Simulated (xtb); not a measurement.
Geometry relaxation, with input and output: CH3GaSe (part 1 of 2)

The run: geometry relaxation of CH3GaSe, SMILES [CH2]1[GaH][Se]1. Method and program: GFN1-xTB, ALPB solvent furane (xtb 6.7.1).

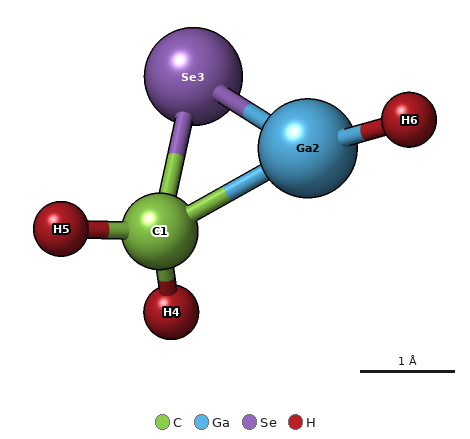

**Figure 1.** The structure as given in the input (ball-and-stick view, seen at a tilt; atoms are numbered from 1 in the order of the input). Sticks mark near contacts. Bond lengths as drawn: C–Ga 1.92 Å, C–H 1.07 to 1.17 Å, C–Se 2.00 Å, Ga–H 1.47 Å and Ga–Se 2.22 Å.

Input (coord)
```
$coord angs
    -0.0969410    -0.2103500    -0.7582320  C
     0.0050000     0.6260350     0.9665520  Ga
     0.0926120    -1.5739540     0.6978460  Se
    -1.0590410    -0.2910880    -1.2141200  H
     0.7590260    -0.3004330    -1.5469720  H
     0.2041760     1.7388260     1.9080050  H
$end
```

File input.inp
```
$opt
   hlow=0.05
$fix
   atoms: 1,4
$end
```

Launched with:
```bash
xtb coord --input input.inp -o sloppy --alpb furane --gfn 1 -P 1 | tee coord.out
```

Log
```
* xtb version 6.7.1
   ID    Z sym.   atoms
    1    6 C      1
    2   31 Ga     2
    3   34 Se     3
    4    1 H      4-6

           -------------------------------------------------
          |                Calculation Setup                |
           -------------------------------------------------

          program call               : xtb coord --input input.inp -o sloppy --alpb furane --gfn 1 -P 1
          coordinate file            : coord
          omp threads                :                     1

           -------------------------------------------------
          |                 G F N 1 - x T B                 |
           -------------------------------------------------

      * Hamiltonian:
        H0-scaling (s, p, d)           1.850000    2.250000    2.000000
        zeta-weighting                 0.000000
      * Dispersion:
        s8                             2.400000
        a1                             0.630000
        a2                             5.000000
        s9                             0.000000
      * Repulsion:
        kExp                           1.500000
        rExp                           1.000000
      * Coulomb:
        alpha                          2.000000
        third order                    atomic
        anisotropic                    false
      * Halogen bond correction:
        rad-scale                      1.300000
        damping                        0.440000

      * Solvation model:               ALPB
        Solvent                        furane
        Parameter file                 internal GFN1-xTB/ALPB
        Dielectric constant                2.9400E+00
        Reference state                gsolv [1 M gas/solution]
        Free energy shift                  2.8947E-03 Eh       1.8165E+00 kcal/mol
        Temperature                        2.9815E+02 K
        Density                            9.3600E-01 kg/L
        Solvent mass                       6.8070E+01 g/mol
        Interaction kernel             P16
        Born radius scaling (c1)           1.3436E+00
        Born radii integrator          GBOBC
        Born offset                        0.0000E+00 a0       0.0000E+00 AA
        H-bond correction              true
        Ion screening                  false
        Surface tension                    1.0000E-05 Eh       1.5569E+01 dyn/cm
        Grid points                               230 per atom

          ...................................................
          :                      SETUP                      :
          :.................................................:
          :  # basis functions                  30          :
          :  # atomic orbitals                  28          :
          :  # shells                           14          :
          :  # electrons                        16          :
          :  # halogen bonds                     0          :
          :  max. iterations                   250          :
          :  Hamiltonian                  GFN1-xTB          :
          :  restarted?                      false          :
          :  GBSA solvation                   true          :
          :  PC potential                    false          :
          :  electronic temp.          300.0000000     K    :
          :  accuracy                    1.0000000          :
          :  -> integral cutoff          0.2500000E+02      :
          :  -> integral neglect         0.1000000E-07      :
          :  -> SCF convergence          0.1000000E-05 Eh   :
          :  -> wf. convergence          0.2000000E-04 e    :
          :  Broyden damping             0.4000000          :
          :  net charge                          0          :
          :  unpaired electrons                  0          :
          ...................................................

 iter      E             dE          RMSdq      gap      omega  full diag
   1     -8.3892369 -0.838924E+01  0.718E+00    4.19       0.0  T
   2     -8.4153146 -0.260777E-01  0.413E+00    4.49       1.0  T
   3     -8.4116883  0.362630E-02  0.221E+00    4.43       1.0  T
   4     -8.4222483 -0.105600E-01  0.133E-01    4.51       1.0  T
   5     -8.4222852 -0.369077E-04  0.502E-02    4.51       1.0  T
   6     -8.4222878 -0.261851E-05  0.668E-03    4.51       6.1  T
   7     -8.4222879 -0.601091E-07  0.777E-04    4.51      52.5  T
   8     -8.4222879 -0.159200E-08  0.218E-04    4.51     187.5  T
   9     -8.4222879 -0.121751E-10  0.380E-05    4.51    1073.2  T
  10     -8.4222879 -0.181721E-11  0.124E-05    4.51    3296.6  T

   *** convergence criteria satisfied after 10 iterations ***

         #    Occupation            Energy/Eh            Energy/eV
      -------------------------------------------------------------
         1        2.0000           -0.8502718             -23.1371
         2        2.0000           -0.5875813             -15.9889
         3        2.0000           -0.5467792             -14.8786
         4        2.0000           -0.4997682             -13.5994
         5        2.0000           -0.4584214             -12.4743
         6        2.0000           -0.4210379             -11.4570
         7        2.0000           -0.3760972             -10.2341
         8        2.0000           -0.3653683              -9.9422 (HOMO)
         9                         -0.1995027              -5.4287 (LUMO)
        10                         -0.1765587              -4.8044
        11                         -0.1421944              -3.8693
        12                         -0.1034238              -2.8143
        13                         -0.0888932              -2.4189
       ...                                ...                  ...
        28                          1.5510861              42.2072
      -------------------------------------------------------------
                  HL-Gap            0.1658656 Eh            4.5134 eV
             Fermi-level           -0.2824355 Eh           -7.6855 eV

 SCC (total)                   0 d,  0 h,  0 min,  0.004 sec
 SCC setup                      ...        0 min,  0.000 sec (  3.270%)
 Dispersion                     ...        0 min,  0.000 sec (  0.398%)
 classical contributions        ...        0 min,  0.000 sec (  0.130%)
 integral evaluation            ...        0 min,  0.001 sec ( 25.057%)
 iterations                     ...        0 min,  0.001 sec ( 32.160%)
 molecular gradient             ...        0 min,  0.002 sec ( 36.998%)
 printout                       ...        0 min,  0.000 sec (  1.700%)

         :::::::::::::::::::::::::::::::::::::::::::::::::::::
         ::                     SUMMARY                     ::
         :::::::::::::::::::::::::::::::::::::::::::::::::::::
         :: total energy              -8.354328977123 Eh    ::
         :: w/o Gsasa/hb/shift        -8.348310542223 Eh    ::
         :: gradient norm              0.085009789003 Eh/a0 ::
         :: HOMO-LUMO gap              4.513431952892 eV    ::
         ::.................................................::
         :: SCC energy                -8.422287855341 Eh    ::
         :: -> electrostatic           0.003271989584 Eh    ::
         :: -> Gsolv                  -0.006235716524 Eh    ::
         ::    -> Gelec               -0.000217281624 Eh    ::
         ::    -> Gsasa               -0.008913144421 Eh    ::
         ::    -> Ghb                 -0.000000012367 Eh    ::
         ::    -> Gshift               0.002894721888 Eh    ::
         :: repulsion energy           0.069579715627 Eh    ::
         :: dispersion energy         -0.001620837409 Eh    ::
         :: halogen bond corr.         0.000000000000 Eh    ::
         :: add. restraining           0.000000000000 Eh    ::
         :: total charge              -0.000000000000 e     ::
         :::::::::::::::::::::::::::::::::::::::::::::::::::::

      -----------------------------------------------------------
     |                   =====================                   |
     |                        A N C O P T                        |
     |                   =====================                   |
     |               Approximate Normal Coordinate               |
     |                Rational Function Optimizer                |
      -----------------------------------------------------------

          ...................................................
          :                      SETUP                      :
          :.................................................:
          :   optimization level            sloppy          :
          :   max. optcycles                   200          :
          :   ANC micro-cycles                  20          :
          :   degrees of freedom                 9          :
          :.................................................:
          :   RF solver                   davidson          :
          :   write xtbopt.log                true          :
          :   linear?                        false          :
          :   energy convergence         0.1000000E-03 Eh   :
          :   grad. convergence          0.6000000E-02 Eh/α :
          :   maximum RF displ.          1.0000000          :
          :   Hlow (freq-cutoff)         0.5000000E-01      :
          :   Hmax (freq-cutoff)         5.0000000          :
          :   S6 in model hess.         20.0000000          :
          ...................................................

generating ANC from exact Hessian ...
Using Lindh-Hessian (1995)
 Shifting diagonal of input Hessian by    4.4179154145275755E-002
 Lowest  eigenvalues of input Hessian
   -0.000000    0.000000    0.000000    0.000000    0.000000    0.000000
    0.000000    0.000000    0.000000    0.050000    0.055090    0.061271
    0.077237    0.127417    0.166129    0.262812    0.357395    0.694107
 Highest eigenvalues
    0.077237    0.127417    0.166129    0.262812    0.357395    0.694107

........................................................................
.............................. CYCLE    1 ..............................
........................................................................

 iter      E             dE          RMSdq      gap      omega  full diag
   1     -8.4222879 -0.842229E+01  0.415E-07    4.51       0.0  T
   2     -8.4222879  0.532907E-14  0.203E-07    4.51  100000.0  T
   3     -8.4222879 -0.888178E-14  0.126E-07    4.51  100000.0  T
     SCC iter.                  ...        0 min,  0.000 sec
     gradient                   ...        0 min,  0.002 sec
 * total energy  :    -8.3543290 Eh     change       -0.7567280E-12 Eh
   gradient norm :     0.0585792 Eh/α   predicted     0.0000000E+00 (-100.00%)
   displ. norm   :     0.2298779 α      lambda       -0.1227987E-01
   maximum displ.:     0.1517843 α      in ANC's #7, #8, #6, ...

........................................................................
.............................. CYCLE    2 ..............................
........................................................................

 iter      E             dE          RMSdq      gap      omega  full diag
   1     -8.4227661 -0.842277E+01  0.239E-01    4.37       0.0  T
   2     -8.4229487 -0.182569E-03  0.173E-01    4.36       1.0  T
   3     -8.4230306 -0.819437E-04  0.774E-02    4.36       1.0  T
   4     -8.4230312 -0.571862E-06  0.958E-03    4.36       4.3  T
   5     -8.4230313 -0.741493E-07  0.338E-03    4.36      12.1  T
   6     -8.4230313 -0.148007E-07  0.384E-04    4.36     106.4  T
   7     -8.4230313 -0.187889E-09  0.459E-05    4.36     889.4  T
   8     -8.4230313 -0.525802E-12  0.205E-05    4.36    1987.2  T
     SCC iter.                  ...        0 min,  0.001 sec
     gradient                   ...        0 min,  0.002 sec
 * total energy  :    -8.3618093 Eh     change       -0.7480330E-02 Eh
   gradient norm :     0.0238902 Eh/α   predicted    -0.6464395E-02 ( -13.58%)
   displ. norm   :     0.1944581 α      lambda       -0.3665127E-02
   maximum displ.:     0.1084977 α      in ANC's #1, #5, #8, ...

........................................................................
.............................. CYCLE    3 ..............................
........................................................................

 iter      E             dE          RMSdq      gap      omega  full diag
   1     -8.4276975 -0.842770E+01  0.189E-01    4.24       0.0  T
   2     -8.4278309 -0.133398E-03  0.953E-02    4.24       1.0  T
   3     -8.4278973 -0.663938E-04  0.226E-02    4.24       1.8  T
   4     -8.4278980 -0.711374E-06  0.795E-03    4.24       5.1  T
   5     -8.4278981 -0.792499E-07  0.286E-03    4.24      14.3  T
   6     -8.4278981 -0.873055E-08  0.434E-04    4.24      94.1  T
   7     -8.4278981 -0.114008E-09  0.122E-05    4.24    3359.0  T
   8     -8.4278981 -0.328626E-12  0.435E-06    4.24    9389.0  T
     SCC iter.                  ...        0 min,  0.001 sec
     gradient                   ...        0 min,  0.002 sec
 * total energy  :    -8.3636735 Eh     change       -0.1864146E-02 Eh
   gradient norm :     0.0080835 Eh/α   predicted    -0.1901860E-02 (   2.02%)
   displ. norm   :     0.0638332 α      lambda       -0.3295905E-03
   maximum displ.:     0.0436793 α      in ANC's #1, #2, #5, ...

........................................................................
.............................. CYCLE    4 ..............................
........................................................................

 iter      E             dE          RMSdq      gap      omega  full diag
   1     -8.4269919 -0.842699E+01  0.432E-02    4.21       0.0  T
   2     -8.4269988 -0.692512E-05  0.335E-02    4.21       1.2  T
   3     -8.4270032 -0.443722E-05  0.117E-02    4.21       3.5  T
   4     -8.4270033 -0.150256E-07  0.696E-04    4.21      58.6  T
   5     -8.4270033 -0.669086E-09  0.117E-04    4.21     347.8  T
   6     -8.4270033 -0.185079E-10  0.203E-05    4.21    2008.9  T
     SCC iter.                  ...        0 min,  0.001 sec
     gradient                   ...        0 min,  0.002 sec
 * total energy  :    -8.3639227 Eh     change       -0.2492881E-03 Eh
   gradient norm :     0.0041332 Eh/α   predicted    -0.1654669E-03 ( -33.62%)
   displ. norm   :     0.0906904 α      lambda       -0.2323321E-03
   maximum displ.:     0.0660853 α      in ANC's #1, #2, #5, ...

........................................................................
.............................. CYCLE    5 ..............................
........................................................................
```

The xtb run behind this (6 atoms in its input) took 0.05 s of wall time on one thread of Arm Neoverse V1. The host was shared with other jobs, which can slow a run.
